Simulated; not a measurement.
Run report: GaCl (charge −1), single-point calculation

- system: GaCl, charge −1, multiplicity 2
- method: B3LYP/def2-TZVPP, UKS

The geometry was optimised with r2SCAN/def2-SVP.

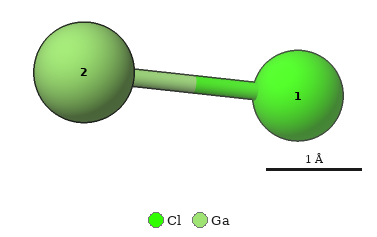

Fig. 1: The structure as given in the input (ball-and-stick view, seen at a tilt; atoms are numbered from 1 in the order of the input). Sticks mark near contacts. Bond lengths as drawn: Cl–Ga 2.38 Å.

## Summary

| quantity | value |
| --- | --- |
| outcome | converged |
| total energy | −2385.201399 hartree |
| basis functions | 90 |
| ⟨S²⟩ | 0.753 |
| SCF solution under orbital rotations | stable |
| hardware | 1 thread of Arm Neoverse V2, 24 GiB of memory available, shared host |
| wall time | 3.9 s |
| peak memory | 0.17 GiB |

## Input file
```yaml
crystal:
  periodic: [false, false, false]
  atoms:
    - {symbol: Cl, position_ang: [0.000000, 0.000000, -0.106948]}
    - {symbol: Ga, position_ang: [-0.000000, -0.000000, 2.275548]}
basis:
  gaussian: {orbitals: def2-TZVPP}
hamiltonian: {xc: {name: B3LYP}}
total_charge: -1
magnetization: {spin_polarized: true, initial_magnetization: 1}
```

Run as:
```bash
dft run input.yaml --threads 1 --pin off --max-ram 3480MiB --events-out events.jsonl --progress --plain --runs-dir runs
```

## The program's output
```
Functional definition: B3LYP
  name "B3LYP"
  parameter a0 = 0.2
  parameter ax = 0.72
  parameter ac = 0.81
  exchange = (1 - a0 - ax)*slater_x + ax*b88_x + a0*exact_x
  correlation = (1 - ac)*vwn_rpa_c + ac*lyp_c
572 factors; integrals over basis functions are off by at most 7.9e-4 eV
mean field evaluation 1: about -64901.8003 eV, gradient 2.5e1 eV
mean field evaluation 2: about -64900.7019 eV, gradient 3.2e1 eV
mean field evaluation 4: about -64904.6175 eV, gradient 1.2e0 eV
mean field evaluation 8: about -64904.6363 eV, gradient 4.3e-2 eV
mean field evaluation 16: about -64904.6364 eV, gradient 6.7e-5 eV
mean field -64904.63635960 eV, -2385.2013922726 hartree, gradient 6.7e-5 eV, S^2 0.752956; 1 other end points of the search recorded, 0 dependent functions left out
reference -64904.63653017 eV, -2385.2013985411 hartree; 25, 24 occupied and 65, 66 virtual orbitals, 572 factors
Total energy: -64904.63653017 eV, -2385.2013985411 hartree
```
